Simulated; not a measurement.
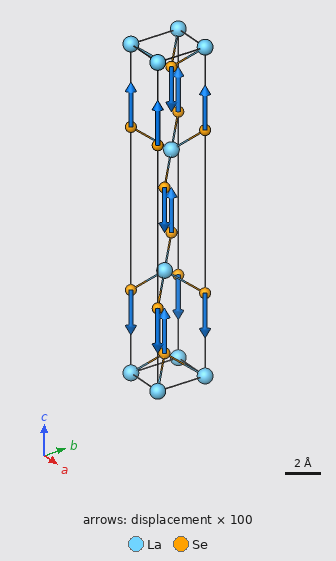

A relaxation of crystalline LaSe₂ (built on the CdCl2 type). The starting structure is drawn; blue arrows show the displacements (the part carried along by the change of the cell is left out), 100 times their true length.

Style: ball-and-stick. Shown: the conventional cell (3 times the calculation's cell), slightly off an axis. Lengths and directions refer to the drawn axes.

These are results of an electronic-structure code, DFT PBEsol, scalar-relativistic, plane waves, PAW, not measurements.

The input:
```yaml
crystal:
  lattice:
    - [2.1981651866, 1.2691112622, 6.6458812394]
    - [-2.1981651866, 1.2691112622, 6.6458812394]
    - [0.0, -2.5382225244, 6.6458812394]
  atoms:
    - { symbol: La, position: [0.0, 0.0, 0.0] }
    - { symbol: Se, position: [0.252, 0.252, 0.252] }
    - { symbol: Se, position: [0.748, 0.748, 0.748] }
basis:
  ecutwfc: 420
  ecutrho_ratio: 4
kpoints:
  mp_grid: { grid: [8, 8, 8] }
hamiltonian:
  xc: pbesol
scf:
  occupations: { method: gaussian, width: 0.05 }
output:
  forces: true
  stress: true
  eigenvalues: true
relax:
  f_tol: 0.01
  max_steps: 60
  cell: { stress_tol: 0.04 }
```

Launched with:
```bash
dft run input.yaml --threads 4 --pin off --max-ram 4096MiB --backend cpu --events-out ev --progress --plain --runs-dir out
```

Q: Atoms of which element are displaced furthest, and by how much?

A: Selenium: up to 0.028 Å, against 0.000 Å for lanthanum.

Q: Describe the change and its energy.

A: After 11 accepted moves (13 points after the start) the energy has fallen by 267 meV per atom. The largest force component goes from 0.41 to 0.0012 eV/Å. Pressure: −2.24 GPa at the start and 0.01 GPa at the end. The SCF was repeated twice at an unchanged geometry on a basis and grid sized afresh for the cell, which shifted the energy by 0.9 meV per atom at most. The largest moves relative to the cell, 0.028 Å, are those of Se2 and Se3. Se2 goes along −c. La stays in place. The drawn cell changes as follows: a = b 4.396 → 4.962 Å (+12.9 %), c 19.938 → 12.188 Å (−38.9 %); the volume changes by −22.1 %. Among the contacts that change: La1–Se2 5.024 → 3.044 Å, La1–Se2 (another image) 3.012 → 3.041 Å. New bonds form: La1–Se2 (5.02 → 3.04 Å), La1–Se3 (5.02 → 3.04 Å). Among the angles between lasting bonds that change: La1–Se3–La1 93.7° → 109.4°, Se2–La1–Se3 86.3° → 70.6°, Se2–La1–Se2 93.7° → 109.4°. The space group stays R-3m (No. 166). The run took about 4 core-minutes on a shared host.
